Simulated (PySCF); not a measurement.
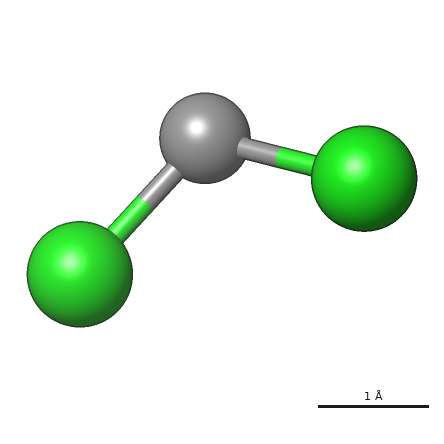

Rendered structure (ball-and-stick style). Colours: chlorine green, carbon grey.

The geometry was computed by an optimisation with PBE0-D3(BJ)/def2-TZVP. No frequency run is at hand to confirm it as a minimum.

What is the molecular formula?

Answer. CCl2, 3 atoms: 1 carbon and 2 chlorine.

Name functional groups in it.

Answer. Among them: C–Cl bond.

The parts below concern this one geometry. Atoms keep their numbers from picture to picture.

Geometry

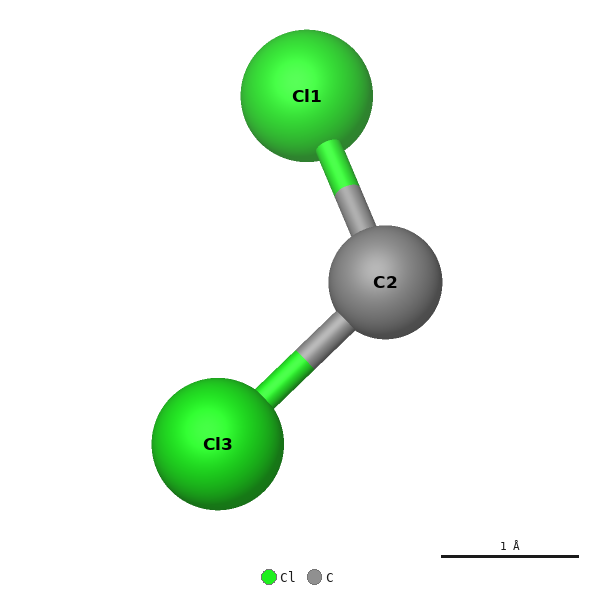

The atoms are numbered. No frequency run is at hand to confirm it as a minimum.

Give the bond lengths.

| bond | length (Å) | order |
| --- | --- | --- |
| Cl1–C2 | 1.708 | single |
| C2–Cl3 | 1.708 | single |

Quadrupole coupling

No frequency run is at hand to confirm it as a minimum. Electric field gradients from the ground-state density, PBE0/pcSseg-2 (PySCF 2.14.0), non-relativistic apart from any core potentials.

Give the largest field-gradient component, the quadrupole coupling constant and the asymmetry for 35Cl at Cl1 (Q = −81.7 mb).

```json
{"atom": "Cl1", "V_zz (a.u.)": "2.755", "e²qQ/h (MHz)": "−52.9", "η": "0.85"}
```

NMR shielding

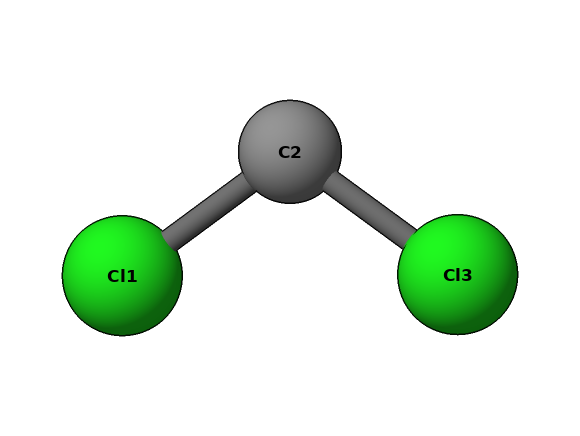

No frequency run is at hand to confirm it as a minimum. Method: GIAO B97-2/pcSseg-2 NMR shielding, non-relativistic, gas phase (PySCF 2.14.0). Principal shieldings σ11 ≤ σ22 ≤ σ33, span Ω = σ33 − σ11, skew κ = 3(σiso − σ22)/Ω.

Give the shielding tensors of the C atoms.

```json
{"atom": "C2", "σ11": "−1216.0", "σ22": "−157.3", "σ33": "67.1", "σiso": "−435.4", "Ω": "1283.1", "κ": "−0.65"}
```

Shieldings and span in ppm.

Levels of theory compared

No frequency run is at hand to confirm it as a minimum. Program: PySCF 2.14.0.

Tabulate dipole (D) at these levels: B97-2/pcSseg-2; CAM-B3LYP/aug-cc-pVTZ; KT3/pcSseg-2; PBE0/aug-cc-pVTZ; PBE0/pcSseg-2; WP04/pcSseg-2 in chloroform (IEF-PCM); ωB97X-D/aug-cc-pVTZ; ωB97X-D/pcSseg-2; ωB97X-D/pcSseg-2 in chloroform (IEF-PCM).

| level | dipole (D) |
| --- | --- |
| B97-2/pcSseg-2 | 1.20 |
| CAM-B3LYP/aug-cc-pVTZ | 1.14 |
| KT3/pcSseg-2 | 1.13 |
| PBE0/aug-cc-pVTZ | 1.12 |
| PBE0/pcSseg-2 | 1.23 |
| WP04/pcSseg-2 in chloroform (IEF-PCM) | 1.34 |
| ωB97X-D/aug-cc-pVTZ | 1.12 |
| ωB97X-D/pcSseg-2 | 1.21 |
| ωB97X-D/pcSseg-2 in chloroform (IEF-PCM) | 1.44 |

Excitation

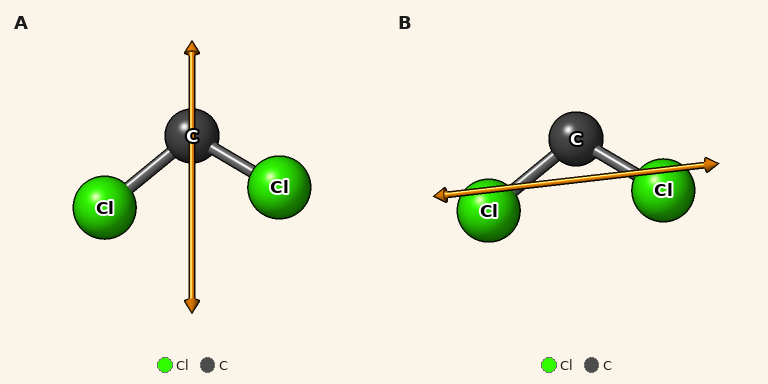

The double arrows show the directions of two transition dipoles from the ground state (lengths mean nothing). No frequency run is at hand to confirm it as a minimum. Method: TDDFT ωB97X-D/aug-cc-pVTZ, vertical, gas phase, core orbitals frozen in the response (PySCF 2.14.0).

One belongs to singlet state 7 and one to singlet state 8. Which is which?

Answer. A: state 8, 7.72 eV (161 nm), oscillator strength 0.13, mainly HOMO−3 → LUMO (weight 0.62); polarised in the molecular plane.
B: state 7, 7.40 eV (168 nm), oscillator strength 0.086, mainly HOMO → LUMO+2 (weight 0.51); polarised in the molecular plane.

Cost: 10 timed runs behind this (inputs of 3 atoms) needed 3.3 to 16 s of wall time each (median 5.2 s), on one thread of Intel Xeon Platinum 8488C. Among them: WP04/pcSseg-2 NMR shielding, 3.3 s; KT3/pcSseg-2 NMR shielding, 4.8 s; wB97X-D/pcSseg-2 NMR shielding (2 runs), 4.7 to 5 s each; PBE0/pcSseg-2 NMR shielding, 7.7 s; TDDFT PBE0/aug-cc-pVTZ, 8.1 s; TDDFT wB97X-D/aug-cc-pVTZ, 16 s. This isn't a like-for-like benchmark. The hosts were shared, so the times are rough.
